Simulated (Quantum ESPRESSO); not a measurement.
# Band gap under strain: Hf₂CS₂ MXene monolayer

Runs of a Hf₂CS₂ MXene monolayer, by PBE in Quantum ESPRESSO; each point is a run of its own. Spin–orbit coupling is left out.

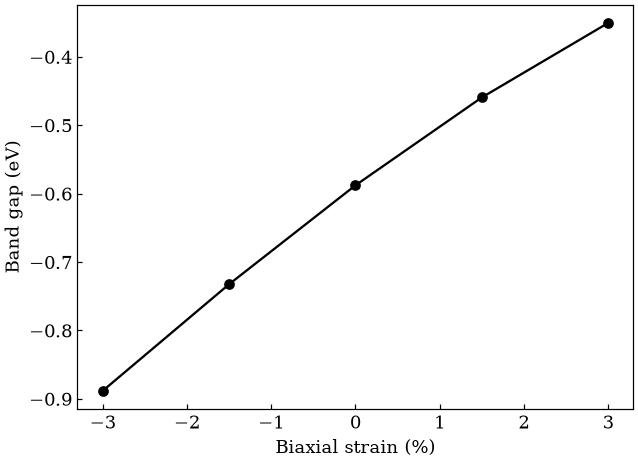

The gap is −0.59 eV in the starting cell, from which the strain counts, −0.89 eV at −3 % and −0.35 eV at +3 %. The gaps are taken between the mesh's k-points, so a finer mesh can make them a little smaller.

| Biaxial strain (%) | Band gap (eV) |
| --- | --- |
| −3 | −0.888 |
| −1.5 | −0.733 |
| 0 | −0.588 |
| 1.5 | −0.460 |
| 3 | −0.351 |

Unless a measurement is named, the values are calculated.

Run time: 22 min on 2 MPI ranks of Arm Neoverse N1, shared host (Quantum ESPRESSO, whole script of 5 runs, PBE, Hf2CS2, k-mesh 12×12×1, cutoff 40 Ry).

[This study's Quantum ESPRESSO runs used version 7.5.]
